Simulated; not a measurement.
## Ge2H7F: geometry relaxation

System: Ge2H7F.
Method: RKS PBE0/def2-mTZVP.

It belongs to a series of runs on one base structure; here: end point B relaxed.

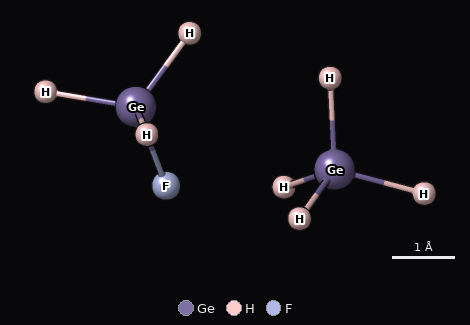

The starting structure (ball-and-stick view, seen at a tilt). Sticks mark near contacts. Bond lengths as drawn: F–Ge 1.71 Å and Ge–H 1.53 to 1.54 Å.

## Summary

```json
{"quantity": "outcome", "value": "converged"}
{"quantity": "total energy", "value": "−115851.3053 eV"}
{"quantity": "mean-field energy", "value": "−115851.3053 eV"}
{"quantity": "largest force (length of the vector) at the end", "value": "0.014 eV/Å"}
{"quantity": "hardware", "value": "4 threads of Arm Neoverse V2, 24 GiB of memory available, shared host"}
{"quantity": "wall time", "value": "12 s (CPU time 43 s)"}
{"quantity": "peak memory", "value": "0.27 GiB"}
```

## Input file
```yaml
crystal:
  periodic: [false, false, false]
  atoms:
    - { symbol: Ge, position_ang: [-0.337934, 0.198171, -0.461987] }
    - { symbol: Ge, position_ang: [-0.266113, -0.216763, 3.120707] }
    - { symbol: H, position_ang: [-0.821066, -0.756601, 4.447852] }
    - { symbol: H, position_ang: [0.813429, -1.182571, 2.600594] }
    - { symbol: H, position_ang: [0.370873, 1.161605, 3.357195] }
    - { symbol: H, position_ang: [0.631531, 1.036583, 0.381024] }
    - { symbol: H, position_ang: [-0.320277, 0.631933, -1.934714] }
    - { symbol: H, position_ang: [-0.096863, -1.30711, -0.29707] }
    - { symbol: F, position_ang: [-1.923731, 0.520887, 0.102225] }
    - { symbol: H, position_ang: [-1.394248, -0.086135, 2.073975] }
basis:
  gaussian: { orbitals: def2-mTZVP }
hamiltonian:
  xc: pbe0
relax:
  f_tol: 0.03
  max_steps: 50
```

Launched with:
```bash
dft run input.yaml --threads 4 --pin off --max-ram 5120MiB --backend cpu --events-out ev --progress --plain --runs-dir out
```

## Output
```
The last accepted step is kept in [file] (removed where the run ends without a failure and the disk answers)
Engine: dft, aarch64-unknown-linux-gnu
Functional definition: PBE0
  parameter a = 0.25
  parameter kappa = 0.804
  parameter beta = 0.06672455060314922
  exchange = (1 - a)*pbe_x(kappa = kappa, mu = beta*pi^2/3) + a*exact_x
  correlation = pbe_c(beta = beta)
1137 factors; integrals over basis functions are off by at most 5.6e-4 eV
mean field evaluation 1: about -115849.3341 eV, gradient 3.9e1 eV
mean field evaluation 2: about -115846.0981 eV, gradient 6.3e1 eV
mean field evaluation 4: about -115851.1418 eV, gradient 1.9e0 eV
mean field evaluation 8: about -115851.1509 eV, gradient 4.2e-2 eV
mean field -115851.15089557 eV, -4257.4512686819 hartree, gradient 4.8e-5 eV, S^2 0.000000; 0 other end points of the search recorded, 0 dependent functions left out
the calculation of the forces begins
reference -115851.15092806 eV, -4257.4512698759 hartree; 40, 40 occupied and 72, 72 virtual orbitals, 1137 factors
relax step   1: F+E_penalty+E_count = -115851.15089557 eV  Δ(F+E_penalty+E_count) = +0.000e0 eV  max|allowed force component| = 1.021e0 eV/Å  Δτ_max = 0.0000 Å  (24 SCF iters, accepted)
these checks for a lower state are left out or cut short: starts, cluster_reference, orbital_swaps, neighbouring_geometries, increment
1137 factors; integrals over basis functions are off by at most 5.6e-4 eV
mean field evaluation 16: about -115851.2552 eV, gradient 4.6e-2 eV
mean field -115851.26011504 eV, -4257.4552824232 hartree, gradient 8.8e-5 eV, S^2 0.000000; 0 other end points of the search recorded, 0 dependent functions left out
the calculation of the forces begins
reference -115851.26014820 eV, -4257.4552836420 hartree; 40, 40 occupied and 72, 72 virtual orbitals, 1137 factors
relax step   2: F+E_penalty+E_count = -115851.26011504 eV  Δ(F+E_penalty+E_count) = -1.092e-1 eV  max|allowed force component| = 3.830e-1 eV/Å  Δτ_max = 0.1949 Å  (23 SCF iters, accepted)
these checks for a lower state are left out or cut short: starts, cluster_reference, orbital_swaps, neighbouring_geometries, increment
1137 factors; integrals over basis functions are off by at most 5.6e-4 eV
mean field -115851.25671984 eV, -4257.4551576518 hartree, gradient 7.3e-6 eV, S^2 0.000000; 0 other end points of the search recorded, 0 dependent functions left out
the calculation of the forces begins
reference -115851.25675363 eV, -4257.4551588936 hartree; 40, 40 occupied and 72, 72 virtual orbitals, 1137 factors
relax step   3: F+E_penalty+E_count = -115851.25671984 eV  Δ(F+E_penalty+E_count) = +3.395e-3 eV  max|allowed force component| = 6.086e-1 eV/Å  Δτ_max = 0.1670 Å  (28 SCF iters, rejected (line search))
these checks for a lower state are left out or cut short: starts, cluster_reference, orbital_swaps, neighbouring_geometries, increment
1137 factors; integrals over basis functions are off by at most 5.7e-4 eV
mean field evaluation 32: about -115851.2830 eV, gradient 6.8e-6 eV
mean field -115851.28301902 eV, -4257.4561241291 hartree, gradient 6.7e-6 eV, S^2 0.000000; 0 other end points of the search recorded, 0 dependent functions left out
the calculation of the forces begins
reference -115851.28305241 eV, -4257.4561253560 hartree; 40, 40 occupied and 72, 72 virtual orbitals, 1137 factors
relax step   4: F+E_penalty+E_count = -115851.28301902 eV  Δ(F+E_penalty+E_count) = -2.290e-2 eV  max|allowed force component| = 5.344e-2 eV/Å  Δτ_max = 0.0820 Å  (28 SCF iters, accepted)
these checks for a lower state are left out or cut short: starts, cluster_reference, orbital_swaps, neighbouring_geometries, increment
1137 factors; integrals over basis functions are off by at most 5.7e-4 eV
mean field -115851.29530659 eV, -4257.4565756889 hartree, gradient 7.2e-6 eV, S^2 0.000000; 0 other end points of the search recorded, 0 dependent functions left out
the calculation of the forces begins
reference -115851.29534019 eV, -4257.4565769235 hartree; 40, 40 occupied and 72, 72 virtual orbitals, 1137 factors
relax step   5: F+E_penalty+E_count = -115851.29530659 eV  Δ(F+E_penalty+E_count) = -1.229e-2 eV  max|allowed force component| = 9.221e-2 eV/Å  Δτ_max = 0.0990 Å  (27 SCF iters, accepted)
these checks for a lower state are left out or cut short: starts, cluster_reference, orbital_swaps, neighbouring_geometries, increment
1137 factors; integrals over basis functions are off by at most 5.7e-4 eV
mean field -115851.30283162 eV, -4257.4568522284 hartree, gradient 7.1e-6 eV, S^2 0.000000; 0 other end points of the search recorded, 0 dependent functions left out
the calculation of the forces begins
reference -115851.30286561 eV, -4257.4568534776 hartree; 40, 40 occupied and 72, 72 virtual orbitals, 1137 factors
relax step   6: F+E_penalty+E_count = -115851.30283162 eV  Δ(F+E_penalty+E_count) = -7.525e-3 eV  max|allowed force component| = 3.994e-2 eV/Å  Δτ_max = 0.1152 Å  (27 SCF iters, accepted)
these checks for a lower state are left out or cut short: starts, cluster_reference, orbital_swaps, neighbouring_geometries, increment
1137 factors; integrals over basis functions are off by at most 5.7e-4 eV
mean field -115851.30442119 eV, -4257.4569106441 hartree, gradient 6.9e-6 eV, S^2 0.000000; 0 other end points of the search recorded, 0 dependent functions left out
the calculation of the forces begins
reference -115851.30445525 eV, -4257.4569118958 hartree; 40, 40 occupied and 72, 72 virtual orbitals, 1137 factors
relax step   7: F+E_penalty+E_count = -115851.30442119 eV  Δ(F+E_penalty+E_count) = -1.590e-3 eV  max|allowed force component| = 9.238e-3 eV/Å  Δτ_max = 0.0681 Å  (26 SCF iters, accepted)
these checks for a lower state are left out or cut short: starts, cluster_reference, orbital_swaps, neighbouring_geometries, increment
1137 factors; integrals over basis functions are off by at most 5.7e-4 eV
mean field -115851.30523661 eV, -4257.4569406101 hartree, gradient 6.7e-6 eV, S^2 0.000000; 0 other end points of the search recorded, 0 dependent functions left out
the calculation of the forces begins
reference -115851.30527084 eV, -4257.4569418681 hartree; 40, 40 occupied and 72, 72 virtual orbitals, 1137 factors
relax step   8: F+E_penalty+E_count = -115851.30523661 eV  Δ(F+E_penalty+E_count) = -8.154e-4 eV  max|allowed force component| = 1.269e-2 eV/Å  Δτ_max = 0.0789 Å  (26 SCF iters, accepted)
1137 factors; integrals over basis functions are off by at most 5.7e-4 eV
mean field evaluation 64: about -115849.3628 eV, gradient 4.0e1 eV
```

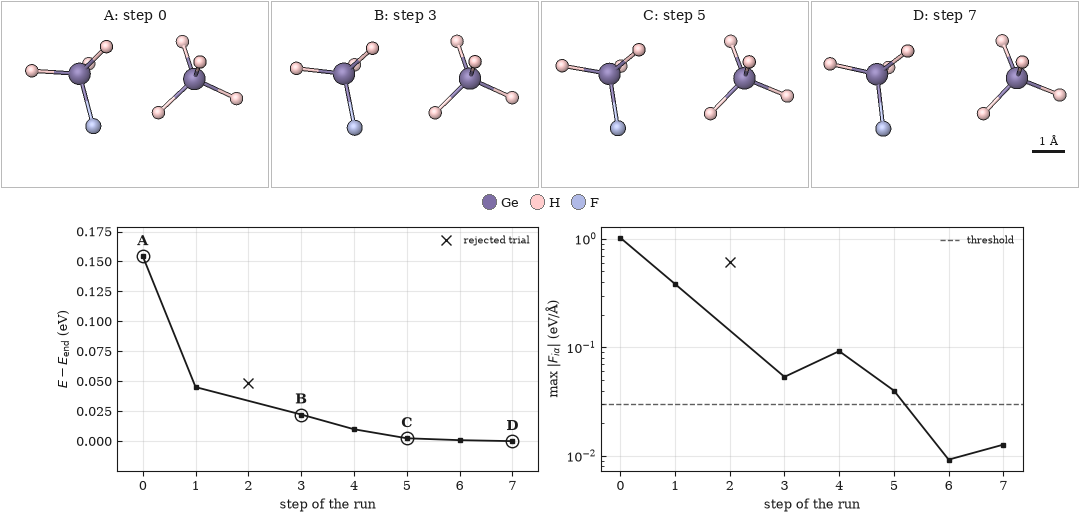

Frames of the relaxation (ball-and-stick view, seen at a tilt) above the curves, on which the letters mark them (the first geometry is step 0 here and step 1 in the log).

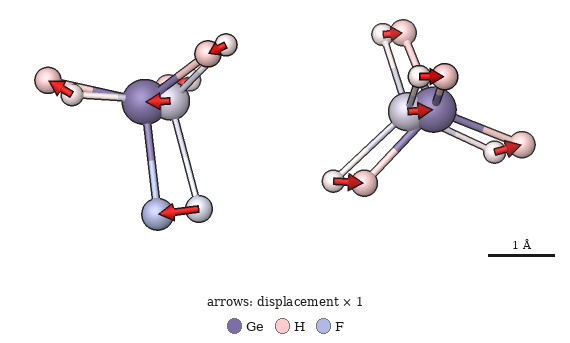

Start (faint) and end (solid) with the displacements as red arrows, at true length (ball-and-stick view, seen at a tilt). The two geometries are laid on each other by the best rigid fit. The largest move after the best rigid fit is that of F9, 0.64 Å. Largest moves by element: F 0.64 Å, H 0.47 Å, Ge 0.40 Å. Among the contacts that change: Ge1–F9 1.714 → 1.747 Å, Ge2–H10 1.544 → 1.535 Å. After 7 geometry steps the energy has fallen by 0.154 eV. The largest force component goes from 1 to 0.013 eV/Å. The line search rejected the trial step at point 2 (counted from 0) and went back. (Atoms are counted from 1 in the order of the input.)

```
mean field -115851.30523661 eV, -4257.4569406102 hartree, gradient 6.7e-6 eV, S^2 0.000000; 1 other end points of the search recorded, 0 dependent functions left out
the calculation of the forces begins
reference -115851.30527084 eV, -4257.4569418681 hartree; 40, 40 occupied and 72, 72 virtual orbitals, 1137 factors
Total energy: -115851.30527084 eV, -4257.4569418681 hartree
Atom 0 at    -0.376690     0.246736    -0.849473 Å, force    -0.005009     0.002184     0.004039 eV/Å
Atom 1 at    -0.210787    -0.267420     3.511437 Å, force     0.005358    -0.000233     0.006281 eV/Å
Atom 2 at    -0.684706    -0.851889     4.849557 Å, force    -0.002366     0.000007    -0.000382 eV/Å
Atom 3 at     0.860189    -1.188847     2.905434 Å, force    -0.001650     0.002259    -0.002114 eV/Å
Atom 4 at     0.394097     1.125048     3.742418 Å, force    -0.000480    -0.000640     0.000827 eV/Å
Atom 5 at     0.478212     1.075661     0.119094 Å, force    -0.004372    -0.005676    -0.003963 eV/Å
Atom 6 at    -0.130072     0.629028    -2.314841 Å, force    -0.002522    -0.000966     0.000914 eV/Å
Atom 7 at    -0.237233    -1.261441    -0.605734 Å, force    -0.000882     0.006835    -0.001346 eV/Å
Atom 8 at    -2.041501     0.651889    -0.509823 Å, force     0.012694    -0.003136    -0.003498 eV/Å
Atom 9 at    -1.395909    -0.158767     2.541732 Å, force    -0.000770    -0.000634    -0.000758 eV/Å
Dipole moment:     0.430822    -0.107271    -0.090891 e Å
```

## Trajectory as extended XYZ (Å, eV, eV/Å), 8 frames, from step=1 to step=8
```
10
Properties=species:S:1:pos:R:3:forces:R:3 step=1 energy=-115851.15090
Ge   -0.3379    0.1982   -0.4620    0.9445  -0.1701  -0.5664
Ge   -0.2661   -0.2168    3.1207   -0.0954  -0.0145   0.1153
H    -0.8211   -0.7566    4.4479   -0.0016  -0.0008  -0.0047
H     0.8134   -1.1826    2.6006   -0.0058   0.0129   0.0076
H     0.3709    1.1616    3.3572    0.0078  -0.0069   0.0107
H     0.6315    1.0366    0.3810   -0.0004   0.0060   0.0153
H    -0.3203    0.6319   -1.9347   -0.0062  -0.0063  -0.0055
H    -0.0969   -1.3071   -0.2971   -0.0032  -0.0009  -0.0072
F    -1.9237    0.5209    0.1022   -1.0210   0.2766   0.0497
H    -1.3942   -0.0861    2.0740    0.1814  -0.0959   0.3852
10
Properties=species:S:1:pos:R:3:forces:R:3 step=2 energy=-115851.26011
Ge   -0.3446    0.2148   -0.5842    0.3830  -0.0584  -0.1802
Ge   -0.2468   -0.2349    3.2529    0.0091   0.0121  -0.0566
H    -0.8127   -0.7794    4.5693    0.0439  -0.0013   0.0571
H     0.8248   -1.1907    2.6984   -0.0101  -0.0034   0.0572
H     0.3862    1.1503    3.4573   -0.0069  -0.0238   0.0616
H     0.6054    1.0446    0.2943   -0.0552   0.0135  -0.0189
H    -0.2992    0.6409   -2.0550    0.0646  -0.0153  -0.0523
H    -0.1117   -1.2891   -0.3850   -0.0406   0.0095  -0.0273
F    -1.9669    0.5611   -0.0835   -0.3752   0.0817   0.1072
H    -1.3790   -0.1176    2.2252   -0.0127  -0.0144   0.0522
10
Properties=species:S:1:pos:R:3:forces:R:3 step=3 energy=-115851.25672 accepted=F
Ge   -0.3577    0.2317   -0.7109   -0.5202   0.0028   0.4884
Ge   -0.2356   -0.2426    3.3287   -0.0167  -0.0184   0.1662
H    -0.7834   -0.7958    4.6561   -0.0111   0.0052  -0.0520
H     0.8499   -1.2001    2.8113    0.0086   0.0067  -0.0358
H     0.3908    1.1350    3.5947    0.0022   0.0015  -0.0391
H     0.5326    1.0697    0.2162    0.0673   0.0013  -0.0715
H    -0.1997    0.6269   -2.1884   -0.1916   0.0350   0.0727
H    -0.1757   -1.2767   -0.4837    0.0270   0.0476  -0.0683
F    -2.0024    0.5722   -0.1293    0.6086  -0.0704  -0.5130
H    -1.3631   -0.1203    2.2951    0.0258  -0.0112   0.0524
10
Properties=species:S:1:pos:R:3:forces:R:3 step=4 energy=-115851.28302
Ge   -0.3462    0.2221   -0.6346   -0.0348   0.0186  -0.0534
Ge   -0.2402   -0.2417    3.2946    0.0190  -0.0062   0.0429
H    -0.7814   -0.7869    4.6226    0.0171  -0.0052   0.0290
H     0.8323   -1.1976    2.7450   -0.0045   0.0021   0.0142
H     0.3892    1.1423    3.5131   -0.0033  -0.0069   0.0155
H     0.5742    1.0636    0.2626   -0.0300  -0.0143  -0.0146
H    -0.2556    0.6327   -2.1090    0.0337  -0.0043  -0.0228
H    -0.1412   -1.2846   -0.4272   -0.0113   0.0226  -0.0020
F    -1.9901    0.5806   -0.1596    0.0305  -0.0046  -0.0164
H    -1.3855   -0.1305    2.2823   -0.0164  -0.0019   0.0076
10
Properties=species:S:1:pos:R:3:forces:R:3 step=5 energy=-115851.29531
Ge   -0.3534    0.2320   -0.6967   -0.0922   0.0309   0.0049
Ge   -0.2337   -0.2523    3.3553    0.0167  -0.0021   0.0154
H    -0.7513   -0.8003    4.6924    0.0091   0.0009   0.0062
H     0.8362   -1.2018    2.7908    0.0000  -0.0025   0.0131
H     0.3906    1.1350    3.5651   -0.0001  -0.0013   0.0172
H     0.5457    1.0710    0.2221   -0.0099   0.0066  -0.0148
H    -0.2193    0.6313   -2.1721    0.0185  -0.0124   0.0022
H    -0.1636   -1.2724   -0.4655   -0.0104   0.0037  -0.0206
F    -2.0061    0.6027   -0.2548    0.0887  -0.0203  -0.0316
H    -1.3896   -0.1452    2.3533   -0.0204  -0.0035   0.0081
10
Properties=species:S:1:pos:R:3:forces:R:3 step=6 energy=-115851.30283
Ge   -0.3612    0.2438   -0.7730   -0.0263   0.0129  -0.0399
Ge   -0.2253   -0.2631    3.4332   -0.0114  -0.0078   0.0132
H    -0.7199   -0.8155    4.7774    0.0030  -0.0014   0.0043
H     0.8417   -1.2087    2.8571   -0.0049   0.0072  -0.0011
H     0.3932    1.1268    3.6436   -0.0006  -0.0011  -0.0016
H     0.5210    1.0888    0.1559   -0.0033  -0.0095   0.0038
H    -0.1854    0.6278   -2.2484    0.0039   0.0016   0.0054
H    -0.1894   -1.2620   -0.5395    0.0029   0.0007   0.0114
F    -2.0176    0.6243   -0.3674    0.0202  -0.0038  -0.0038
H    -1.4017   -0.1621    2.4511    0.0166   0.0012   0.0084
10
Properties=species:S:1:pos:R:3:forces:R:3 step=7 energy=-115851.30442
Ge   -0.3687    0.2456   -0.8077   -0.0074  -0.0024   0.0058
Ge   -0.2184   -0.2655    3.4684   -0.0006   0.0001  -0.0008
H    -0.7040   -0.8311    4.8101    0.0013  -0.0030   0.0052
H     0.8497   -1.1998    2.8771   -0.0002   0.0015   0.0031
H     0.3938    1.1260    3.6856    0.0001  -0.0004   0.0028
H     0.5002    1.0813    0.1422   -0.0019  -0.0010  -0.0042
H    -0.1594    0.6287   -2.2779    0.0041   0.0027  -0.0092
H    -0.2109   -1.2608   -0.5659   -0.0013   0.0023  -0.0024
F    -2.0290    0.6374   -0.4332    0.0053  -0.0012  -0.0029
H    -1.3977   -0.1618    2.4911    0.0007   0.0013   0.0027
10
Properties=species:S:1:pos:R:3:forces:R:3 step=8 energy=-115851.30524
Ge   -0.3767    0.2467   -0.8495   -0.0050   0.0022   0.0040
Ge   -0.2108   -0.2674    3.5114    0.0054  -0.0002   0.0063
H    -0.6847   -0.8519    4.8496   -0.0024   0.0000  -0.0004
H     0.8602   -1.1888    2.9054   -0.0016   0.0023  -0.0021
H     0.3941    1.1250    3.7424   -0.0005  -0.0006   0.0008
H     0.4782    1.0757    0.1191   -0.0044  -0.0057  -0.0040
H    -0.1301    0.6290   -2.3148   -0.0025  -0.0010   0.0009
H    -0.2372   -1.2614   -0.6057   -0.0009   0.0068  -0.0013
F    -2.0415    0.6519   -0.5098    0.0127  -0.0031  -0.0035
H    -1.3959   -0.1588    2.5417   -0.0008  -0.0006  -0.0008
```
